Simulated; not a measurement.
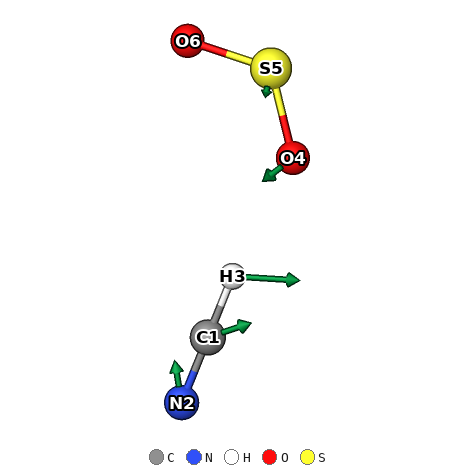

The arrows show one normal mode. Harmonic vibrations computed with RKS PBE0-D4/def2-TZVP at a stationary point of the same level.

### At what wavenumber does it lie?

106 cm⁻¹; it is mode 4 of 12 counted from the lowest.

Cost: the PBE0-D4/def2-TZVP vibrational analysis behind this (6 atoms in its input) needed 16 s of wall time on 4 threads of AMD EPYC 9R45. The host was shared with other jobs. The program was a development build.
